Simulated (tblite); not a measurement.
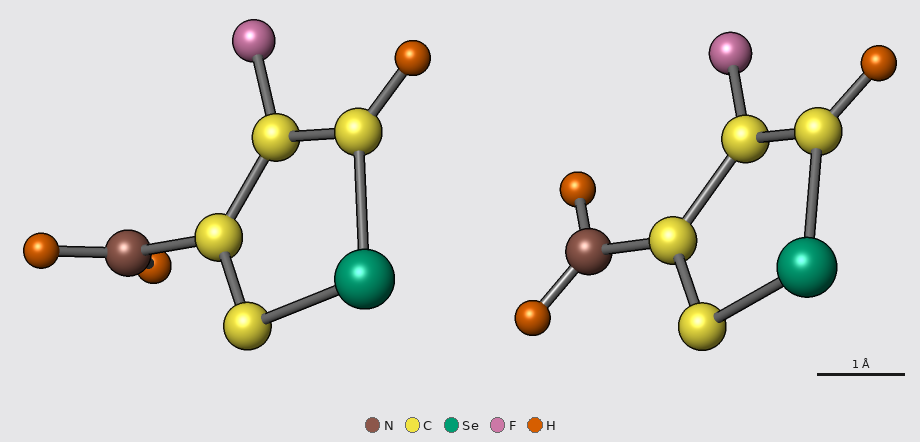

Two geometries of C₄H₃FNSe (multiplicity 2), drawn at one scale. One is the start of a relaxation, the other its converged end. The picture is a ball-and-stick view, seen from a free direction.

The calculation used GFN2-xTB geometry optimisation, gas phase in tblite 0.8.0. 

**Which geometry has the lower energy?**

The right one is the relaxed one. An H atom moves most after the best rigid fit: 1.03 Å. Largest moves by element: H 1.03 Å, F 0.32 Å, Se 0.29 Å, C 0.15 Å, N 0.04 Å. Some distances before and after: C–C 1.335 → 1.439 Å, C–N 1.446 → 1.353 Å, C–F 1.395 → 1.351 Å, H–N 1.049 → 1.005 Å. Among the angles between lasting bonds that change: N–C–C 120.3° → 124.3°, C–C–F 120.1° → 124.0°, C–C–F 122.3° → 119.8°. Groups turn about C–N by about 70°. After 76 geometry steps the energy has fallen by 0.867 eV.

Run time: the GFN2-xTB geometry optimisation behind this (10 atoms in its input) took 0.43 s on one thread of Arm Neoverse V1, with a peak memory of 0.17 GiB. The host was shared, so the time is rough.
